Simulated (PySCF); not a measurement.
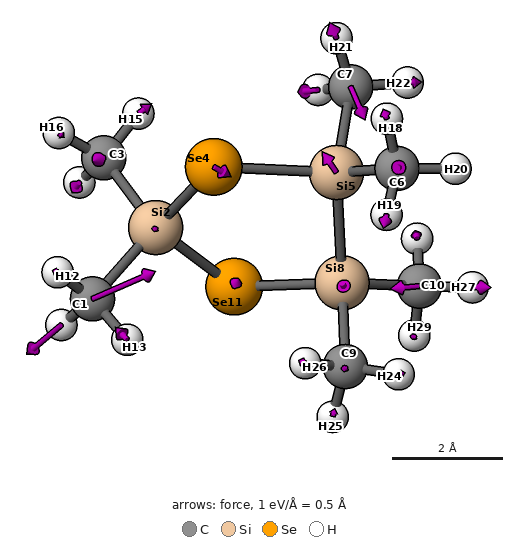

Starting geometry of C₆H₁₈Se₂Si₃ with the computed forces as purple arrows. A ball-and-stick model, seen at a tilt.

The start comes from GFN2-xTB. Its atoms were then displaced at random by about 0.01 Å.

Computed with PBE0-D3(BJ)/def2-SVP geometry optimisation, gas phase (PySCF). 

**Is this structure relaxed? If not, where do the atoms go?**

It isn't relaxed: the largest force vector, on a C atom, is 3.06 eV/Å. The final displacements have little in common with the starting forces (cosine between the two patterns 0.09). An H atom moves most after the best rigid fit: 0.48 Å. By element the largest moves are H 0.48 Å, Se 0.47 Å, C 0.33 Å, Si 0.12 Å. Near-neighbour distances that change, for instance: Se–Si 2.384 → 2.305 Å, C–H 1.042 → 1.101 Å, C–Si 1.928 → 1.881 Å, C–Si 1.914 → 1.875 Å. Among the angles between lasting bonds that change: Si–Si–Se 105.1° → 99.8°, Se–Si–C 106.2° → 110.8°, Se–Si–Si 104.3° → 100.8°. After 12 geometry steps the energy has fallen by 0.350 eV. Cost: 22 min on 1 thread of Arm Neoverse V1, with other jobs on the host.
